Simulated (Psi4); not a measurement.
# A workflow on HNO2 (nitrous acid)

Aim: a structure relaxation (TPSS/cc-pVDZ), then vibrational wavenumbers of HNO2 (nitrous acid). 

The calculation is run with Psi4 1.11.

## (1) Starting point

The species is HNO2 (4 atoms), meant as a singlet with charge 0. SMILES: `O=NO`. All atoms were displaced at random from a relaxed shape. The run starts from this shape.

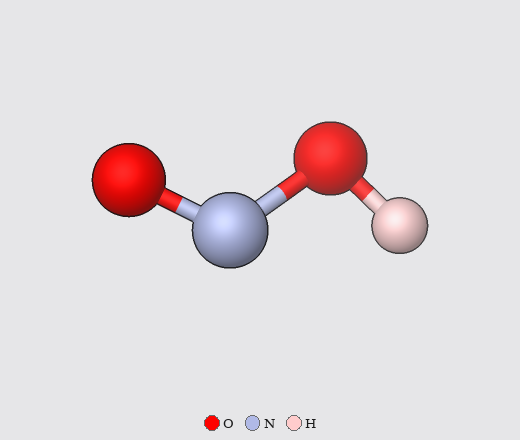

Viewed from a chosen angle; oxygen red, nitrogen light blue, hydrogen pink.

## (2) A structure relaxation at TPSS/cc-pVDZ (density fitting) (run 1)

input.in

```
memory 1600 mb

molecule {
  0 1
  O
  N 1 R2
  O 2 R3 1 A3
  H 3 R4 2 A4 1 D4

  R2 = 1.190039
  R3 = 1.377186
  A3 = 116.69455
  R4 = 1.01539
  A4 = 99.24592
  D4 = -175.78619
  symmetry c1
}

set {
  basis cc-pVDZ
  geom_maxiter 60
}

e_tot, wfn = optimize('tpss', return_wfn=True)
print_variables()
```

Launch:

```bash
$ psi4 -n 1 input.in input.out
```

input.out:

```text
[...]
  Running in c1 symmetry.
[...]
  Nuclear repulsion =   69.532769346750456
[...]
  Multiplicity = 1
[...]
  Nalpha       = 12
  Nbeta        = 12
[...]
    Number of basis functions: 47
[...]
   @DF-RKS iter   1:  -205.64154785933351   -2.17483e-01   1.16298e-02 DIIS/ADIIS
[...]
   @DF-RKS iter   8:  -205.75626180150275   -8.52651e-14   1.33096e-09 DIIS
[...]
    Orbital Energies [Eh]
    ---------------------
    Doubly Occupied:
       1A    -18.975993     2A    -18.948989     3A    -14.279764
       4A     -1.141729     5A     -0.967154     6A     -0.621298
       7A     -0.500981     8A     -0.449944     9A     -0.443054
      10A     -0.363827    11A     -0.292417    12A     -0.233569
[...]
  @DF-RKS Final Energy:  -205.75626180150275
   => Energetics <=
    Nuclear Repulsion Energy =             68.3483602775589532
    One-Electron Energy =                -417.0907649597111231
    Two-Electron Energy =                 167.3494934718303568
    DFT Exchange-Correlation Energy =     -24.3633505911809713
    Empirical Dispersion Energy =           0.0000000000000000
    VV10 Nonlocal Energy =                  0.0000000000000000
    Total Energy =                       -205.7562618015027454
[...]
 Multipole Moments:
 ------------------------------------------------------------------------------------
     Multipole            Electronic (a.u.)      Nuclear  (a.u.)        Total (a.u.)
 ------------------------------------------------------------------------------------
 L = 1.  Multiply by 2.5417464519 to convert [e a0] to [Debye]
 Dipole X            :         -0.0000157            0.0000444            0.0000287
 Dipole Y            :          0.6944690           -0.6724121            0.0220569
 Dipole Z            :         -0.8474308            1.5724579            0.7250271
 Magnitude           :                                                    0.7253625
[...]
  -Total Gradient:
     Atom            X                  Y                   Z
    ------   -----------------  -----------------  -----------------
       1        0.000000903876    -0.000045851127    -0.000018790533
       2       -0.000001029973    -0.000040154244    -0.000028111218
       3       -0.000000896011     0.000036911915     0.000051757750
       4        0.000001026356     0.000002318613    -0.000005773548
[...]
    Final optimized geometry and variables:
    Molecular point group: c1
    Full point group: C1
    Geometry (in Angstrom), charge = 0, multiplicity = 1:
    O
    N             1          R2
    O             2          R3      1          A3
    H             3          R4      2          A4      1          D4
    A3        =  110.5321201065
    A4        =  100.4190518986
    D4        =  179.9971321172
    R2        =    1.1792080387
    R3        =    1.4768526684
    R4        =    0.9834951188
[...]
```

The script printed:

```text
Optimizer: Optimization complete!
```

Wall time 64 s (1 thread of Intel Xeon Platinum 8259CL at 2.50GHz (Skylake/Cascade Lake), shared host); peak memory 0.53 GiB.

The path in brief:

```csv
step,energy from the first frame kept (eV),largest force (eV/Å)
0,0.0000,2.9899
1,-0.0780,1.4576
2,-0.1243,0.8473
3,-0.0100,2.9525
4,-0.1378,0.8459
5,-0.1678,0.2971
6,-0.1700,0.0528
7,-0.1701,0.0133
8,-0.1701,0.0033
```

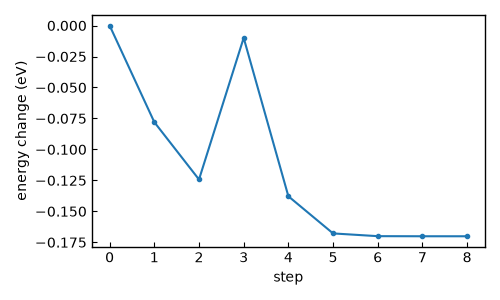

Energy along the run.

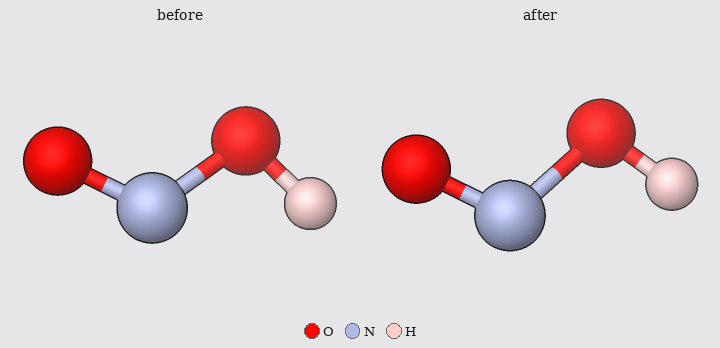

Before and after, at one scale.

After the run. Bond lengths: O1–N2 1.179 Å, N2–O3 1.477 Å, O3–H4 0.983 Å. Angles: O1–N2–O3 110.5°, N2–O3–H4 100.4°.

## (3) Vibrational wavenumbers at TPSS/cc-pVDZ (density fitting) (run 2)

job.dat

```
memory 1600 MB

molecule {
  0 1
  O      0.439819    -0.085533     1.455987
  N      0.304435    -0.451423     0.343185
  O     -0.446299     0.548234    -0.443058
  H     -0.471102     0.102943    -1.319622
}

set {
  basis                      cc-pVDZ
  t                          400.0
  rotational_symmetry_number 1
}

frequency("tpss")
```

Launch:

```bash
$ psi4 job.dat job.out -n 1
```

job.out:

```text
[...]
  Running in c1 symmetry.
[...]
  Nuclear repulsion =   68.348349724554708
[...]
  Multiplicity = 1
[...]
  Nalpha       = 12
  Nbeta        = 12
[...]
    Number of basis functions: 47
[...]
   @DF-RKS iter   1:  -205.62862452577241   -2.88658e-01   1.26432e-02 DIIS/ADIIS
[...]
   @DF-RKS iter  12:  -205.75625689254178   -2.27374e-13   7.97213e-10 DIIS
[...]
    Orbital Energies [Eh]
    ---------------------
    Doubly Occupied:
       1A    -18.975938     2A    -18.949158     3A    -14.279699
       4A     -1.141670     5A     -0.966688     6A     -0.621117
       7A     -0.500825     8A     -0.449893     9A     -0.442973
      10A     -0.363674    11A     -0.292339    12A     -0.233504
[...]
  @DF-RKS Final Energy:  -205.75625689254178
   => Energetics <=
    Nuclear Repulsion Energy =             68.3364942684254544
    One-Electron Energy =                -417.0702059794533625
    Two-Electron Energy =                 167.3397693993151734
    DFT Exchange-Correlation Energy =     -24.3623145808290431
    Empirical Dispersion Energy =           0.0000000000000000
    VV10 Nonlocal Energy =                  0.0000000000000000
    Total Energy =                       -205.7562568925417850
[...]
 Multipole Moments:
 ------------------------------------------------------------------------------------
     Multipole            Electronic (a.u.)      Nuclear  (a.u.)        Total (a.u.)
 ------------------------------------------------------------------------------------
 L = 1.  Multiply by 2.5417464519 to convert [e a0] to [Debye]
 Dipole X            :          0.4442158           -0.5165771           -0.0723613
 Dipole Y            :         -0.3192948            0.0762696           -0.2430252
 Dipole Z            :          0.9500467           -1.6309207           -0.6808740
 Magnitude           :                                                    0.7265582
[...]
  -Total Gradient:
     Atom            X                  Y                   Z
    ------   -----------------  -----------------  -----------------
       1        0.000007799171     0.000002925803    -0.000022051666
       2       -0.000052586804     0.000136109871     0.000123975252
       3        0.000104458763     0.000779989682     0.001802681478
       4       -0.000082856602    -0.000879494998    -0.001913759175
[...]
  ==> Harmonic Vibrational Analysis <==
[...]
  Freq [cm^-1]                 543.9717            586.3513            781.1500
[...]
  IR activ [km/mol]            107.6873            86.8911             88.1786
[...]
  Freq [cm^-1]                1230.5895           1740.8740           3597.6910
[...]
  IR activ [km/mol]            156.6300            161.8061            44.6714
[...]
  Total E_0, Enthalpy at 0 [K]                                                         -205.73694151 [Eh]
[...]
  Total H, Enthalpy at  400.00 [K]                                                     -205.73078656 [Eh]
[...]
  Total G, Gibbs energy at  400.00 [K]                                                 -205.77100068 [Eh]
[...]
```

Standard output:

```text
Warning: used thermodynamics relations inappropriate for low-frequency modes: ['543.9717' '586.3513']
```

Run time: 2.6 min. Hardware: 1 thread of Intel Xeon Platinum 8259CL at 2.50GHz (Skylake/Cascade Lake), shared host; peak memory 0.52 GiB.

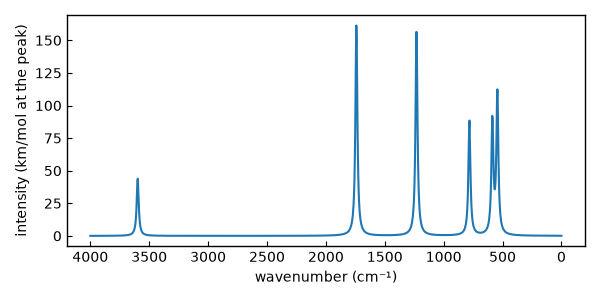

Harmonic infrared spectrum, unscaled, lines broadened by 10 cm⁻¹.

## (4) Summary of results

```
                                                                   quantity             value
                               run 1, TPSS/cc-pVDZ: total energy at the end     -205.75626 Eh
                                         run 1, TPSS/cc-pVDZ: dipole moment            1.84 D
                                           run 1, TPSS/cc-pVDZ: HOMO energy          -6.36 eV
                                           run 1, TPSS/cc-pVDZ: LUMO energy          -3.17 eV
                                         run 1, TPSS/cc-pVDZ: HOMO–LUMO gap           3.18 eV
                            run 2, TPSS/cc-pVDZ: lowest harmonic wavenumber          544 cm⁻¹
                           run 2, TPSS/cc-pVDZ: highest harmonic wavenumber         3598 cm⁻¹
                                     run 2, TPSS/cc-pVDZ: zero-point energy       50.7 kJ/mol
run 2, TPSS/cc-pVDZ: ideal-gas entropy at 400 K (symmetry number 1 as used)  63.1 cal/(mol K)
```

**Reading.** The optimisation (run 1, TPSS/cc-pVDZ) took 9 steps and changed the energy by -0.170 eV. All 6 modes (run 2, TPSS/cc-pVDZ) are real, so the shape is a minimum at this level.
